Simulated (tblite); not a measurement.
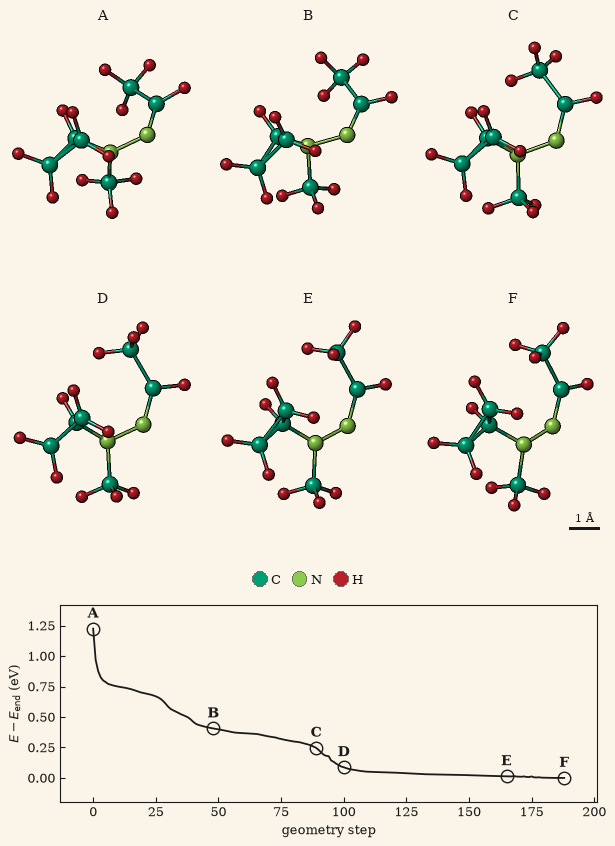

Frames of a relaxation of C6H12N2, marked on the history of the run. A ball-and-stick model, seen from a free direction.

Level of theory: GFN2-xTB geometry optimisation, gas phase in tblite 0.8.0. 

Q: Describe the path.

A: Over 188 geometry steps the energy falls by 1.225 eV. The largest move after the best rigid fit is that of an H atom, 2.10 Å. By element the largest moves are H 2.10 Å, N 1.36 Å, C 1.17 Å. Among the contacts that change: N–N 1.425 → 1.337 Å, C–H 1.140 → 1.087 Å, C–H 1.122 → 1.079 Å, C–C 1.467 → 1.506 Å. Bond angles that change, for instance: C–N–N 113.1° → 129.7°, N–N–C 120.3° → 111.7°, C–C–N 124.2° → 132.6°. Among other motions, torsion angles change about C–C by about 30°. The run took 1.6 s on 1 thread of Arm Neoverse V1, with other jobs on the host. From step 0 to 48: an H atom moves most (0.68 Å), energy −0.819 eV. From step 48 to 89: an H atom moves most (1.03 Å), energy −0.159 eV. From step 89 to 100: an H atom moves most (0.82 Å), energy −0.159 eV. From step 100 to 165: an H atom moves most (0.66 Å), energy −0.074 eV. From step 165 to 188: an H atom moves most (0.39 Å), energy −0.014 eV.

| step | E − E(0), eV |
| --- | --- |
| 0 | 0.0000 |
| 1 | -0.2558 |
| 2 | -0.3484 |
| 3 | -0.3990 |
| 4 | -0.4254 |
| 5 | -0.4384 |
| 6 | -0.4537 |
| 7 | -0.4604 |
| 8 | -0.4662 |
| 9 | -0.4710 |
| 10 | -0.4756 |
| 19 | -0.5229 |
| 29 | -0.6176 |
| 38 | -0.7300 |
| 47 | -0.8154 |
| 57 | -0.8535 |
| 66 | -0.8666 |
| 76 | -0.9102 |
| 85 | -0.9459 |
| 94 | -1.0463 |
| 104 | -1.1584 |
| 113 | -1.1764 |
| 122 | -1.1830 |
| 132 | -1.1939 |
| 141 | -1.1981 |
| 151 | -1.2026 |
| 160 | -1.2089 |
| 169 | -1.2134 |
| 179 | -1.2224 |
| 188 | -1.2248 |
